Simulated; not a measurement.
# C₃H₉AlO₂: what the fields show

```xyz
15

C    -0.6810   -1.2039   -0.5953
C    -1.1535    1.0241   -1.5950
C    -0.2491    2.0201    1.5042
Al    0.1446    1.8771   -0.3981
O    -0.1964    0.0378   -1.0403
O     1.6205    2.5568   -0.9446
H     0.1618   -1.7605   -0.1621
H    -1.4630   -1.0757    0.1736
H    -1.0977   -1.7730   -1.4425
H    -2.1624    0.8133   -1.2038
H    -1.1489    0.9557   -2.6926
H    -0.5110    3.0536    1.7851
H    -1.0887    1.3764    1.8137
H     0.6298    1.7402    2.1079
H     1.8940    2.5987   -1.8613
```

Geometry: PBE0-D3(BJ)/def2-SVP.

Theory: isolated molecule in a Gaussian basis; Kohn-Sham density functional theory, functional PBE0.

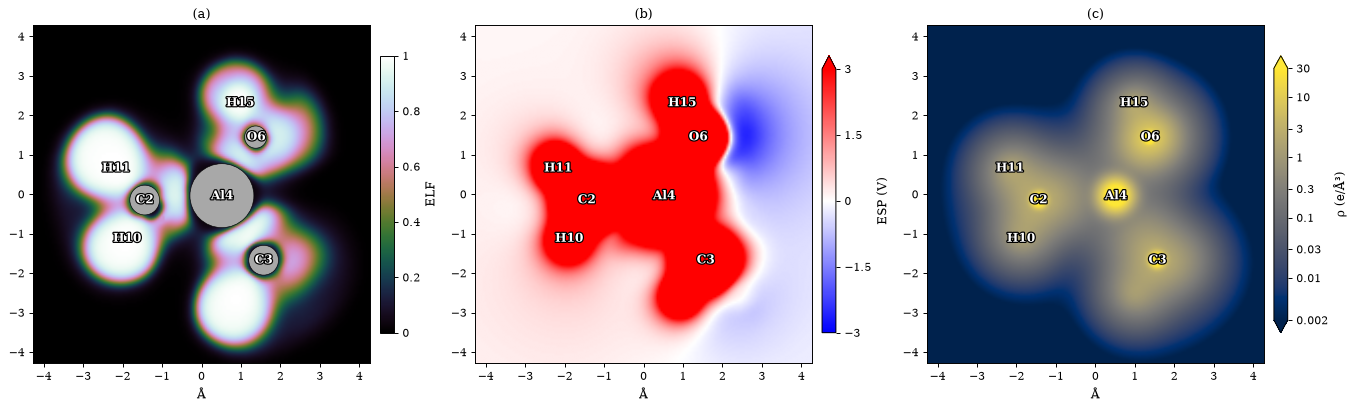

Figure 1. (a) ELF; (b) electrostatic potential; (c) electron density on the plane of atoms C3, Al4 and O6. Grey discs cover the atomic cores in the ELF map.

> Interpret the plot.

- The section cuts through C, Al, O and H sites.
- Al–O (1.71 Å): ρ is about 0.81 e/Å³ halfway; the ELF peaks at about 0.90 in the valence shell of O, 0.6 Å from its nucleus, and is about 0.40 at the midpoint.
- C–Al (1.95 Å): ρ is about 0.74 e/Å³ halfway; the ELF peaks at about 0.95 between the atoms (a shared but strongly polarised pair).
- O–H (0.96 Å): ρ is about 3.7 e/Å³ halfway; the ELF climbs to about 1 towards the hydrogen, as it does in any bond to H (a covalent bond by its length).
- C–H (1.10 Å): the density is about 1.9 e/Å³ at the midpoint; the ELF climbs to about 1 towards the hydrogen; an ordinary covalent bond to hydrogen.
- The ELF also peaks beside O6, away from the bonds: lone-pair regions.
- In this plane, outside the dense part of the molecule, the potential is most negative (−2.6 V) near O6.

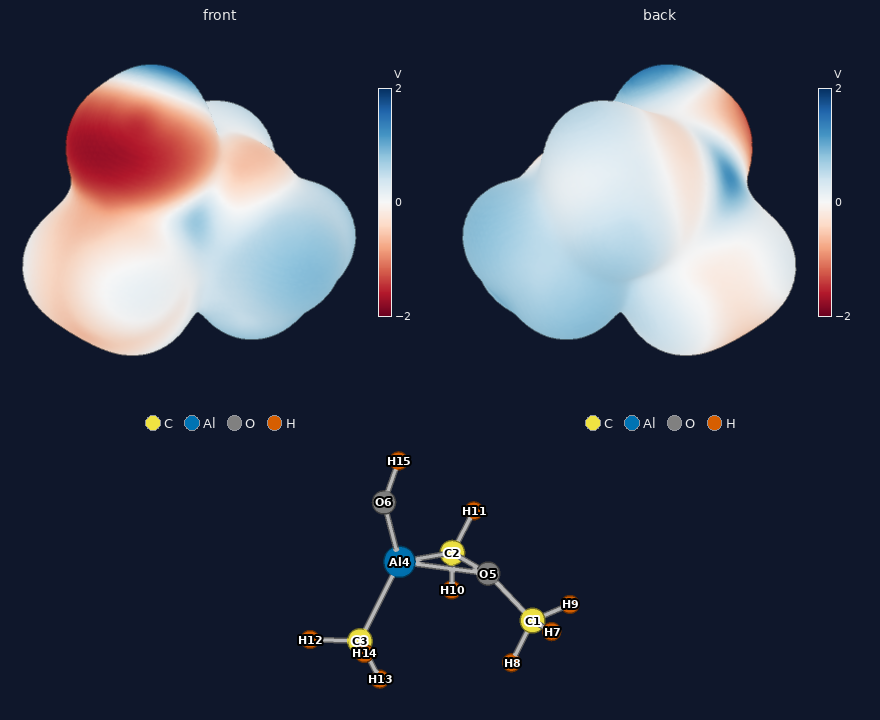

Figure 2. The electrostatic potential painted on the density surface at 0.001 e/bohr³, seen from the front and from behind; red is negative and blue positive. The bare structure is drawn below in the same view.

> Which sites attract a positive test charge, and which a negative one?

A positive charge is drawn to the negative regions and a negative charge to the positive ones. The most negative region (about −1.7 V, or −39 kcal/mol for a unit charge) lies over O6, the most positive (about +1.4 V, or +32 kcal/mol for a unit charge) over H15. O6 is a likely acceptor of a hydrogen bond.

> How polar is the molecule by this calculation?

Its dipole moment is 3.16 D.

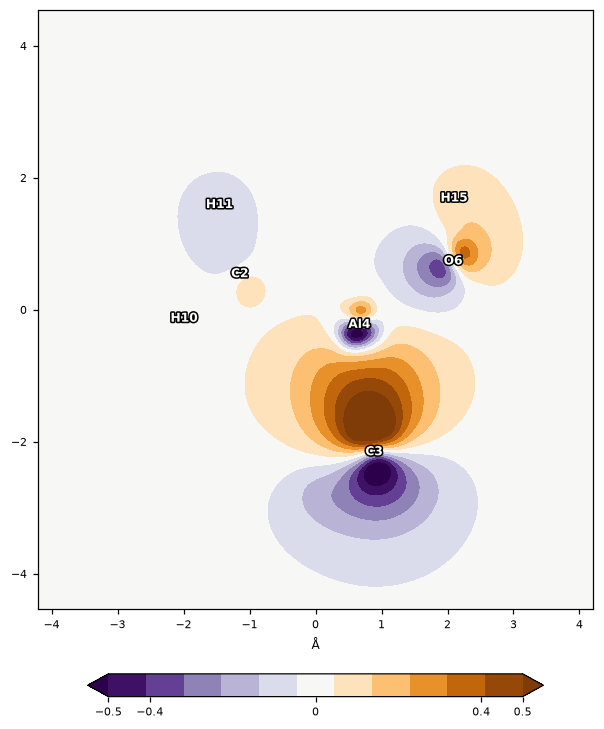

Figure 3. The HOMO−1 on the plane of atoms C2, Al4 and C3 (values in Å⁻³ᐟ²; the overall sign is arbitrary).

> Describe this orbital and give its energy.

Its weight (Hirshfeld) is mainly on C3 (about 40 %), Al4 (about 20 %), O5 (about 15 %) and O6 (about 5 %). Its energy is −8.17 eV.

Run time: the run behind this (15 atoms in its input) needed 20 s of wall time on 2 threads of AMD EPYC (Zen 3). The command was `dft run input.yaml --threads 2 --pin off --max-ram 5220MiB --events-out events.jsonl --progress --plain --runs-dir runs`. The host was shared, and the program was a development build.
